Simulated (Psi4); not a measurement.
Run report: AsF₃, energy and gradient calculation

- system: AsF₃ (arsenic trifluoride)
- method: PBE0/cc-pVDZ, RKS (Psi4 1.11)

The run did not end well. The geometry comes from this level: PBE0-D4/def2-TZVP.

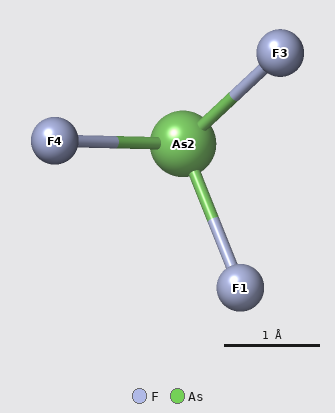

Fig. 1: The input geometry (ball-and-stick view, seen at a tilt; atoms are numbered from 1 in the order of the input). Bond lengths as drawn: As–F 1.72 Å.

The input (input.json):
```
{
  "schema_name": "qcschema_input",
  "schema_version": 1,
  "molecule": {
    "schema_name": "qcschema_molecule",
    "schema_version": 2,
    "symbols": ["F", "As", "F", "F"],
    "geometry": [-0.84257219, 0.74755676, 2.5750353, -0.87295898, -0.86405837, -0.23740629, 2.27517356, -1.63637054, -0.21304772, -0.55966129, 1.75287216, -2.12458129],
    "molecular_charge": 0,
    "molecular_multiplicity": 1,
    "fix_symmetry": "c1",
    "fix_com": true,
    "fix_orientation": true
  },
  "driver": "gradient",
  "model": {
    "method": "pbe0",
    "basis": "cc-pVDZ"
  },
  "keywords": {
    "puream": true,
    "e_convergence": 1e-09,
    "d_convergence": 1e-08,
    "scf_type": "pk",
    "dft_radial_points": 99,
    "dft_spherical_points": 590,
    "scf_properties": ["WIBERG_LOWDIN_INDICES", "MAYER_INDICES", "DIPOLE"]
  }
}
```

Hardware: 1 thread of Intel Xeon @ 2.50GHz (Skylake/Cascade Lake), 189 GiB of memory available, shared host.

Launched with:
```bash
psi4 --qcschema input.json -n 1 --memory 2200MB
```

File result.json:
```
{
 "driver": "gradient",
 "model": {
  "method": "pbe0",
  "basis": "cc-pVDZ"
 }
}
```

What the run reported:

| quantity | value |
| --- | --- |
| outcome | stopped at the time limit |
| wall time | 1.9 min |
| peak memory | 0.82 GiB |

What went wrong:

The run was cut off by its time limit, so the output is incomplete.
